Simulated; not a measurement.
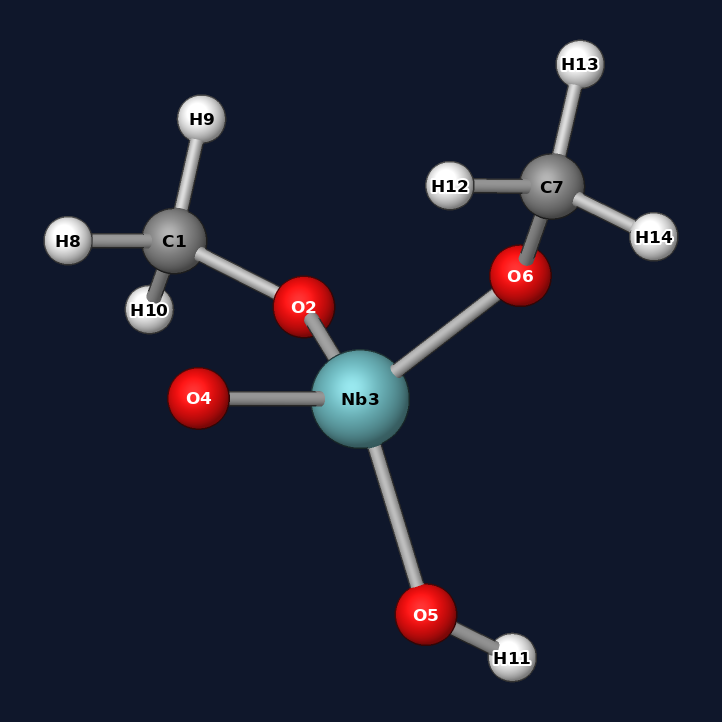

The questions are on Mulliken charges. The species is neutral and a spin singlet. The geometry was computed by an optimisation with PBE0-D4/def2-TZVP. No frequency run is at hand to confirm it as a minimum. Method: RKS PBE-D4/def2-TZVPP, core potentials on Nb.

List the Mulliken charges.

```json
{"atom": "C1", "value (e)": "−0.12"}
{"atom": "O2", "value (e)": "−0.44"}
{"atom": "Nb3", "value (e)": "1.30"}
{"atom": "O4", "value (e)": "−0.49"}
{"atom": "O5", "value (e)": "−0.49"}
{"atom": "O6", "value (e)": "−0.44"}
{"atom": "C7", "value (e)": "−0.12"}
{"atom": "H8", "value (e)": "0.11"}
{"atom": "H9", "value (e)": "0.10"}
{"atom": "H10", "value (e)": "0.10"}
{"atom": "H11", "value (e)": "0.19"}
{"atom": "H12", "value (e)": "0.11"}
{"atom": "H13", "value (e)": "0.10"}
{"atom": "H14", "value (e)": "0.10"}
```

Mulliken values depend strongly on the basis set and can even reverse the polarity of a bond.

Time and hardware: the PBE-D4/def2-TZVPP single point behind this (14 atoms in its input) needed 49 s of wall time on one NVIDIA H100 GPU, with 2 threads (processor not recorded). The GPU was shared with other jobs. The program was a development build.
